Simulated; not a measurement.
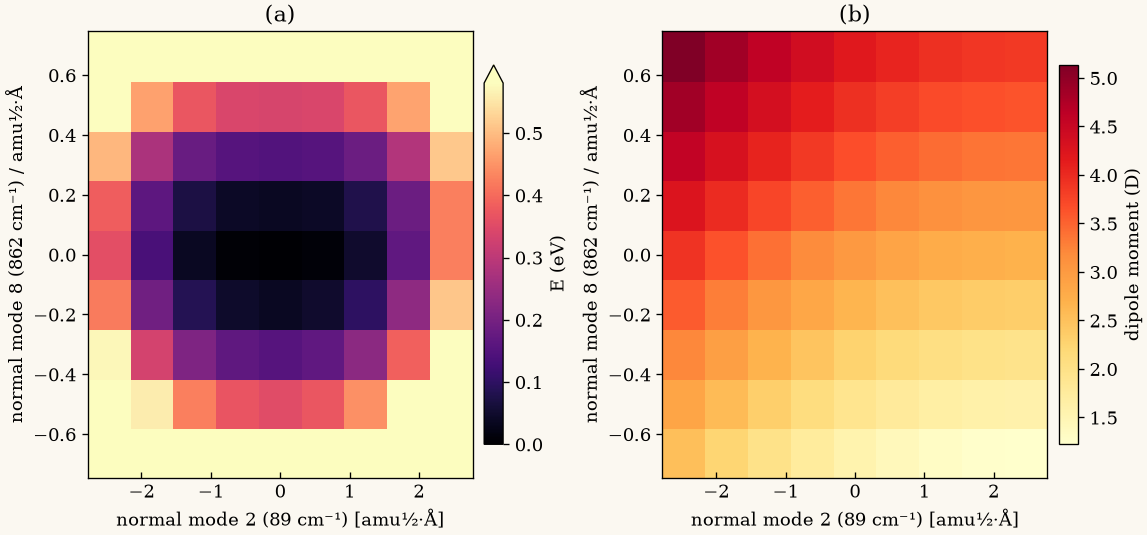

CH3GeNO, SMILES O=C=[N][GeH3]. The first coordinate is: normal mode 2 (89 cm⁻¹); the second: normal mode 8 (862 cm⁻¹). Nothing is relaxed (straight displacements along the two mass-weighted modes). The scan uses a 9 × 9 grid. Points are written as (first, second). All energies are given in eV relative to the lowest grid point. Method: RKS B3LYP-D4/def2-TZVP.

Panel (a) is the energy and panel (b) the computed dipole moment on the same grid.

The picture shows one coloured cell a grid point, one colour for all values above the top of the scale.

How does the dipole moment vary over the map, and what is it at the lowest grid point?

Leaving out the highest fifth of the energies, it runs from 1.56 D at (0.00 amu½·Å, −0.663 amu½·Å) to 4.61 D at (−1.23 amu½·Å, 0.663 amu½·Å). At the lowest grid point, (0.00 amu½·Å, 0.000 amu½·Å), it is 3.01 D.

Cost: the run behind this (7 atoms in its input) needed 13 min of wall time on one thread of Arm Neoverse V1. The host was shared with other jobs. The program was a development build.
